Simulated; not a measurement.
**Sensitivity of the G0W0 gap of GaAs (honeycomb monolayer)**

Aim: change settings of a G0W0 run on GaAs (honeycomb monolayer) and see what moves.

Program: an electronic-structure code. Level of theory: G0W0 on PBE, plane waves, PAW; PAW set soft_1. Results are calculated unless marked as measured.

## (1) Set-up

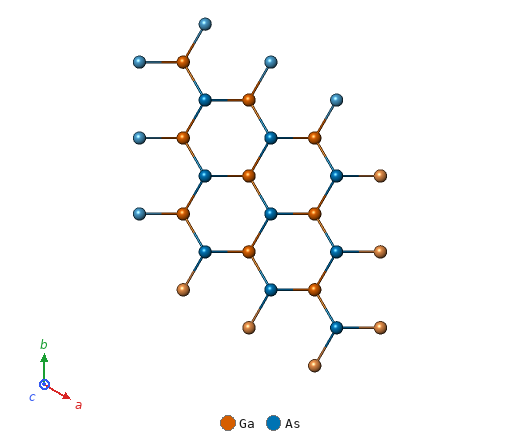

The cell as given, from above (gallium orange, arsenic blue). 3×3×1 cells are drawn. Some periodic images of atoms are drawn too.

The cell holds 2 atoms: 1 Ga and 1 As. Its edges and angles: a = 4.043 Å, b = 4.043 Å, c = 24.400 Å, α = 90.0°, β = 90.0°, γ = 120.0°. Vacuum lies along c.

The structure was relaxed with PBE. The runs that relaxed it are not among those shown. The Coulomb interaction is cut off across the vacuum.

## (2) The base run: 6×6×1 mesh, 311 empty bands, screening to 54 eV, PAW set soft_1 files

G0W0 replaces the xc potential by the self-energy, built once from these orbitals. Only a window of levels is corrected, while the sums run over the empty bands that the input names. This step takes PAW set soft_1 files.

Contents of input.yaml:

```yaml
crystal:
  lattice:
    - [4.0434596899, 0.0, 0.0]
    - [-2.021729845, 3.5017388106, 0.0]
    - [0.0, 0.0, 24.4]
  atoms:
    - { symbol: Ga, position: [0.3333333333, 0.6666666667, 0.4880720305] }
    - { symbol: As, position: [0.6666666667, 0.3333333333, 0.5119279695] }
  periodic: [true, true, false]
kpoints:
  mp_grid: { grid: [6, 6, 1] }
hamiltonian:
  xc: pbe
  pseudopotentials: { kind: paw, paw: { folder: soft_1 } }
scf:
  occupations: { method: fixed }
gw:
  n_empty_bands: 311
  ecut_chi: 54.0
  qp_bands: [v2, c2]
  qp_kpoints: band_edges
  screening: { model: contour_deformation }
```

The run is started by

```bash
> dft run input.yaml --threads 4 --pin off --max-ram 17510MiB --backend cpu --events-out ev --progress --plain --runs-dir out
```

Numbers of over 12 decimals in the logs are rounded to 6 here.

Output:

```text
Engine: dft, aarch64-unknown-linux-gnu
Pseudopotentials: kind: paw
Pseudopotential: Ga, paw, valence charge 13, recommended cutoff 420 eV (normal), soft_1/Ga.paw
Pseudopotential: As, paw, valence charge 15, recommended cutoff 420 eV (normal), soft_1/As.paw
Functional definition: PBE
  parameter kappa = 0.804
  parameter beta = 0.066725
  exchange = pbe_x(kappa = kappa, mu = beta*pi^2/3)
  correlation = pbe_c(beta = beta)
Crystal: 2 atoms, lattice volume = 345.483 Å³
Basis set: ecut = 420 eV, 6789 PW (Γ)
Bands: 18, of which v1, the nominal top of the filled ones, is band 14 counted from 1 (13 counted from 0)
Symmetry: 6 space group operations
Space group: P3m1 (ITA 156), of the structure as read, at distance tolerance 7.0e-5 Å
k-points: 7 of 36 (time reversal used)
Non-local potential: Ga, projectors of the file, l = 0: 2, l = 1: 2, l = 2: 3, l = 3: 1
Non-local potential: As, projectors of the file, l = 0: 2, l = 1: 2, l = 2: 3, l = 3: 1
PAW form: soft (Blöchl's): semilocal exchange-correlation on the pseudo side does not see the compensation charge
PAW one-centre angular grid: Ga, 590 points (default); XC on 64 Gauss nodes
PAW one-centre angular grid: As, 590 points (default); XC on 64 Gauss nodes
Initial density: superposition of atomic densities (neutral atoms: chi_scale 0, normalization atom)
Initial wavefunctions: pseudopotential atomic-orbital guess
Functional: x = pbe(κ = 0.804, μ = 0.219515), c = pbe(β = 0.066725)
SCF iter   1: F=—  HF=-8639.341143 eV  |F-HF|=—  |Δ(HF+E_count)|=         —  Δρ=1.44e-2  dr2=1.22e0  ethr=3.10e-3  ⟨swp⟩=5.7  Hψ=611  notcnv=0  defer=12
preconditioner: auto → Resta (q_TF=auto, 1.795 Å⁻¹)  ε∞=1.4  [insulator: Δε(μ)=1.229 eV  Ē_g=14.257 eV  n_scr=18 (ndim 8)  ℏωp=8.5 eV  f_vac=0.789  ε∞_Penn≈1.4  vacuum switching on, ρ_ref=1.5e-2 e/Å³]
SCF iter   2: F=—  HF=-8639.138895 eV  |F-HF|=—  |Δ(HF+E_count)|=   2.02e-1  Δρ=7.62e-3  dr2=4.97e-1  ethr=3.10e-3  ⟨swp⟩=4.6  Hψ=306  notcnv=0  defer=13
SCF iter   3: F=—  HF=-8639.068469 eV  |F-HF|=—  |Δ(HF+E_count)|=   7.04e-2  Δρ=4.46e-3  dr2=1.23e-1  ethr=1.78e-3  ⟨swp⟩=4.1  Hψ=221  notcnv=0  defer=14
SCF iter   4: F=—  HF=-8639.053839 eV  |F-HF|=—  |Δ(HF+E_count)|=   1.46e-2  Δρ=1.99e-3  dr2=1.80e-2  ethr=4.39e-4  ⟨swp⟩=2.9  Hψ=223  notcnv=0  defer=14
SCF iter   5: F=—  HF=-8639.050164 eV  |F-HF|=—  |Δ(HF+E_count)|=   3.68e-3  Δρ=6.01e-4  dr2=1.09e-3  ethr=6.42e-5  ⟨swp⟩=3.0  Hψ=215  notcnv=0  defer=14
SCF iter   6: F=—  HF=-8639.050264 eV  |F-HF|=—  |Δ(HF+E_count)|=   1.00e-4  Δρ=1.14e-4  dr2=2.58e-5  ethr=3.91e-6  ⟨swp⟩=2.9  Hψ=251  notcnv=0  defer=14
SCF iter   7: F=—  HF=-8639.050279 eV  |F-HF|=—  |Δ(HF+E_count)|=   1.49e-5  Δρ=4.44e-5  dr2=3.80e-6  ethr=9.23e-8  ⟨swp⟩=2.7  Hψ=249  notcnv=0  defer=14
[...]
E_kinetic    = 207.257217
  E_local      = -30884.697974  (includes V_loc(G=0)·N_el)
  E_nonlocal   = -487.876004
  E_hartree    = 15569.972445
  E_xc         = -132.546282
  E_vxc        = -127.920808  (∫ρ·V_xc dr)
  E_paw        = -4002.442808  (= ΣΔE_a)
  E_vpaw       = -514.801025  (= ΣTr[D̂ρ^β])
  E_aug_tail   = -0.000215  (compensation charges beyond the density's cutoff)
  E_ewald      = 11091.283338
  E_smearing   = -0.000000  (= −TS)
  E_closure    = -0.000000  (closes the sum)
  Σ components = -8639.050282   (vs F -8639.050282, Δ=0.00e0)
--- Band table (eV; the first three rows and the last of 7) ---
  k-point 0: bands = [... 10 lower, -16.2669, -7.6551, -5.2972, -5.2972, -4.0555, -1.7758 (-1.7758°), -0.2220, -0.1556]
  k-point 1: bands = [... 10 lower, -16.0136, -8.1128, -6.6628, -5.7498, -2.6767, -1.5716 (-1.5716°), -0.2182, 0.1213]
  k-point 2: bands = [... 10 lower, -15.3526, -10.0414, -6.4218, -6.2425, -2.9235, -1.9825, 0.2694, 1.1022]
  k-point 6: bands = [... 10 lower, -14.6042, -11.0865, -8.2996, -5.1784, -3.3600, 0.2690, 1.3041, 1.9688]
  ° read free of the cell's end (the report's vacuum.weakly_bound_levels)
--- G₀W₀: contour deformation, 7 samples at zero and on the imaginary axis and 3 off it, 36 q-points, 311 empty bands' worth ---
  eigenvalues of the whole cell's RPA ε∞ on this k-mesh (on a slab, of 1 + 4πα/V) = 1.1210, 4.7902, 4.7902; static W/v taken at q = 0 is 0.452409
  gw.qp_kpoints: band_edges: 6 of 7 stored k-points solved, in 1 pass; an edge of the gap read off the rows below is read off those points alone
    valence top: of the k-points left out ik 4 came nearest to being solved in a further pass, in band 14 (counted from 1, as in the quasiparticle table): it holds the edge there only if its correction is more favourable than any solved in that band by at least 1.173 eV; those differ by 0.091 eV
    conduction bottom: of the k-points left out ik 4 came nearest to being solved in a further pass, in band 15 (counted from 1, as in the quasiparticle table): it holds the edge there only if its correction is more favourable than any solved in that band by at least 1.524 eV; those differ by 0.300 eV
    ik  band        ε_KS         Σx   Σc(E_QP)       V_xc       Z   E_QP_lin       E_QP  E_QP is
     0    13     -5.2972   -16.6682     1.4105   -14.8961  0.6838    -5.6687    -5.6588  root
     0    14     -5.2972   -16.6682     1.4105   -14.8961  0.6838    -5.6687    -5.6588  root
     0    15     -4.0555   -10.4245    -3.0300   -14.0950  0.6969    -3.3777    -3.4151  root
     0    16     -1.7758    -3.4024    -2.6285    -6.2099  0.7204    -1.5944    -1.5969  root
     1    13     -6.6628   -14.0434     1.9828   -11.6039  0.6324    -7.1380    -7.1195  root
     1    14     -5.7498   -16.3184     1.5440   -14.3928  0.6773    -6.1428    -6.1314  root
     1    15     -2.6767    -9.4208    -3.2827   -13.2427  0.6791    -2.1101    -2.1374  root
     1    16     -1.5716    -4.6347    -3.0106    -7.9063  0.6986    -1.3046    -1.3108  root
[...]
6    13     -8.2996   -15.1014     2.6388   -12.0496  0.6166    -8.7367    -8.7126  root
     6    14     -5.1784   -14.1140     1.3447   -12.3656  0.6632    -5.5952    -5.5821  root
     6    15     -3.3600    -6.7682    -3.1553   -10.2643  0.6795    -3.0103    -3.0191  root
     6    16      0.2690    -3.8286    -3.4141    -7.3596  0.6940     0.3867     0.3859  root
[key lines of the parts left out:]
SCF converged after 9 iterations
Free energy (F): -8639.050282 eV
Fermi energy:    -5.178384 eV
```

Elapsed: 1.7 min, on 4 threads of Arm Neoverse V1, shared host; peak memory 2.9 GiB.

This step gave:

- bands summed: 325
- plane waves in the screening matrix: 335
- q-points in the mesh: 36
- G0W0 gap on the mesh: 2.167 eV
- k of the valence top: 0.3333, 0.3333, 0
- k of the conduction bottom: 0, 0, 0
- starting gap on the mesh: 1.123 eV
- Z at the valence top: 0.6632
- Z at the conduction bottom: 0.6969
- least direct G0W0 gap on the computed points: 2.244 eV

The gap on the mesh goes from 1.12 eV to 2.17 eV, a correction of +1.04 eV. Between the two edge states, bare exchange in place of the xc potential would open the gap by 5.42 eV, and correlation takes back 4.37 eV.

## (3) Variant: frequency model

input.yaml, as its differences from that of step 2:

```diff
@@ -21,2 +21,2 @@
   qp_kpoints: band_edges
-  screening: { model: contour_deformation }
+  screening: { model: godby_needs }
```

Output:

```text
[...]
Crystal: 2 atoms, lattice volume = 345.483 Å³
Basis set: ecut = 420 eV, 6789 PW (Γ)
Bands: 18, of which v1, the nominal top of the filled ones, is band 14 counted from 1 (13 counted from 0)
Symmetry: 6 space group operations
[...]
k-points: 7 of 36 (time reversal used)
[...]
SCF iter   1: F=—  HF=-8639.341143 eV  |F-HF|=—  |Δ(HF+E_count)|=         —  Δρ=1.44e-2  dr2=1.22e0  ethr=3.10e-3  ⟨swp⟩=5.7  Hψ=611  notcnv=0  defer=12
[...]
SCF iter   9: F=-8639.050282 eV  HF=-8639.050282 eV  |F-HF|=9.06e-9  |Δ(HF+E_count)|=   5.17e-8  Δρ=1.64e-6  dr2=1.10e-8  ethr=3.57e-10  ⟨swp⟩=12.1  Hψ=720  notcnv=0
SCF 1 converged in 9 iterations: F = -8639.050282 eV  dr2 = 1.10e-8
[...]
NSCF: frozen V_eff on 7 k-points
G₀W₀ screening: q 1/7
[... further progress lines ...]
SCF converged after 9 iterations
Free energy (F): -8639.050282 eV
[...]
Internal energy: -8639.050282 eV  (E = F + TS)
E sigma→0 (E₀):  -8639.050282 eV
Fermi energy:    -5.178384 eV
[...]
--- Band table (eV; the first three rows and the last of 7) ---
  k-point 0: bands = [... 10 lower, -16.2669, -7.6551, -5.2972, -5.2972, -4.0555, -1.7758 (-1.7758°), -0.2220, -0.1556]
  k-point 1: bands = [... 10 lower, -16.0136, -8.1128, -6.6628, -5.7498, -2.6767, -1.5716 (-1.5716°), -0.2182, 0.1213]
  k-point 2: bands = [... 10 lower, -15.3526, -10.0414, -6.4218, -6.2425, -2.9235, -1.9825, 0.2694, 1.1022]
  k-point 6: bands = [... 10 lower, -14.6042, -11.0865, -8.2996, -5.1784, -3.3600, 0.2690, 1.3041, 1.9688]
  ° read free of the cell's end (the report's vacuum.weakly_bound_levels)
--- G₀W₀: ω_p = 38.7942 eV, 36 q-points, 311 empty bands' worth ---
[...]
GN-PPA: 1528460/3528799 pairs with Re ω̃² < 0 across q-mesh
[...]
0    13     -5.2972   -16.6682     1.3310   -14.8961  0.7561    -5.7409    -5.7383  root
     0    14     -5.2972   -16.6682     1.3310   -14.8961  0.7561    -5.7409    -5.7383  root
     0    15     -4.0555   -10.4245    -2.9826   -14.0950  0.7667    -3.3615    -3.3677  root
     0    16     -1.7758    -3.4024    -2.6393    -6.2099  0.8095    -1.6072    -1.6076  root
     1    13     -6.6628   -14.0434     1.7592   -11.6039  0.7427    -7.3509    -7.3431  root
     1    14     -5.7498   -16.3184     1.4477   -14.3928  0.7532    -6.2310    -6.2277  root
     1    15     -2.6767    -9.4208    -3.2219   -13.2427  0.7624    -2.0713    -2.0767  root
     1    16     -1.5716    -4.6347    -2.9994    -7.9063  0.7926    -1.2983    -1.2994  root
[...]
6    13     -8.2996   -15.1014     2.3639   -12.0496  0.7298    -8.9967    -8.9875  root
     6    14     -5.1784   -14.1140     1.2119   -12.3656  0.7479    -5.7189    -5.7149  root
     6    15     -3.3600    -6.7682    -3.1729   -10.2643  0.7644    -3.0353    -3.0368  root
     6    16      0.2690    -3.8286    -3.4527    -7.3596  0.7811     0.3474     0.3473  root
```

Run time: 1.8 min. Hardware: 4 threads; peak memory 2.9 GiB; 6.8 min of CPU time.

The G0W0 gap on the mesh is 2.347 eV.

Against the base:

| setting | base | variant |
| --- | --- | --- |
| frequency model | contour deformation | plasmon pole |

| quantity | variant | base |
| --- | --- | --- |
| starting gap on the mesh | 1.123 | 1.123 |
| G0W0 gap on the mesh | 2.347 | 2.167 |
| least direct G0W0 gap on the computed points | 2.371 | 2.244 |
| Z at the valence top | 0.748 | 0.663 |
| Z at the conduction bottom | 0.767 | 0.697 |

## (4) Outcome

| Property | Result |
| --- | --- |
| base | 2.17 eV, 1.7 min |
| frequency model | 2.35 eV, 1.8 min |

Frequency model: the gap moves by +0.18 eV. All runs here use a coarse mesh and modest cutoffs; they test settings and are not final values. The mesh in the plane is coarse for a sheet; gap and any exciton binding can still move on denser ones. The many-body steps are scalar-relativistic: spin-orbit coupling is not in them.

[Paths, hosts, dates, memory and timing lines, banners, echoed tables and standing remarks are left out of the program output.]

[Logs are printed without paths, hosts, clocks, repeated set-up lines and the standing remarks that a program may print on its own settings, such as how far it seeks lower states.]

[Runs of the session that timed out or met a known fault of the program may be left out.]

[Cells called generated may have been cut or substituted from an entry of the Crystallography Open Database or the Materials Project.]

[Hosts, paths, dates, database ids (printed as entryN), source tags and the programs' standing remarks are cut or masked in the printed files.]
